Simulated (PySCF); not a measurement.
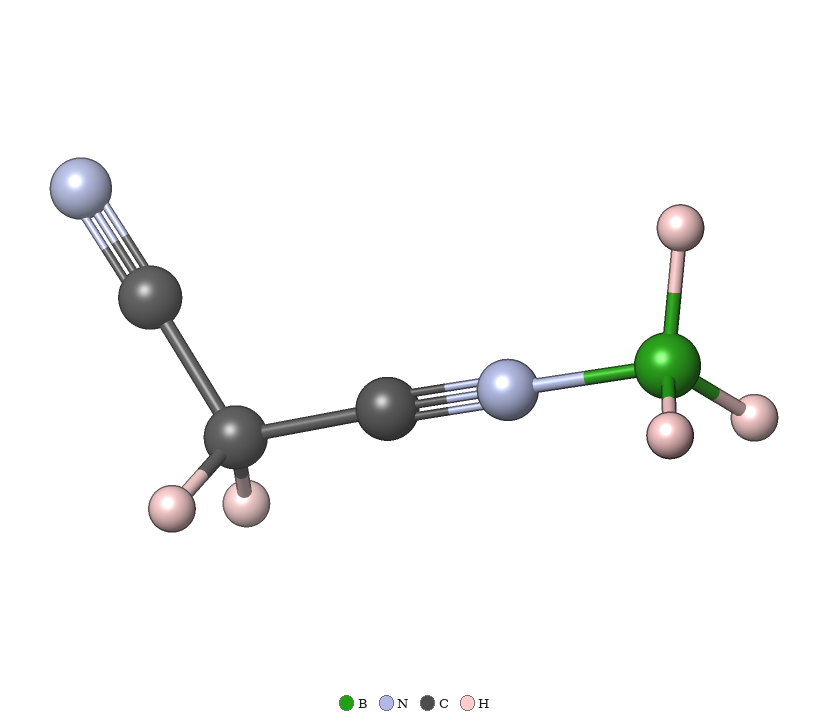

The geometry was computed by an optimisation with PBE0-D3(BJ)/def2-SVP. No frequency run is at hand to confirm it as a minimum.

Give the structural formula.

SMILES: [BH3-][N+]#CCC#N

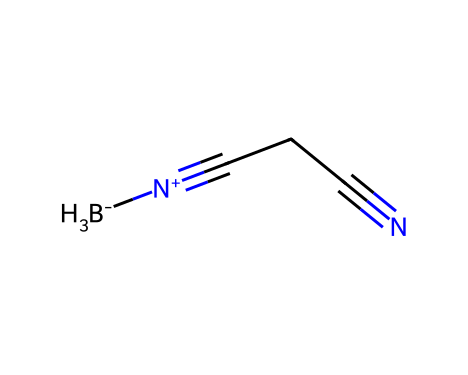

Run time: the PBE0-D3(BJ)/def2-SVP geometry optimisation behind this (11 atoms in its input) needed 16 s of wall time on one thread (processor not recorded).
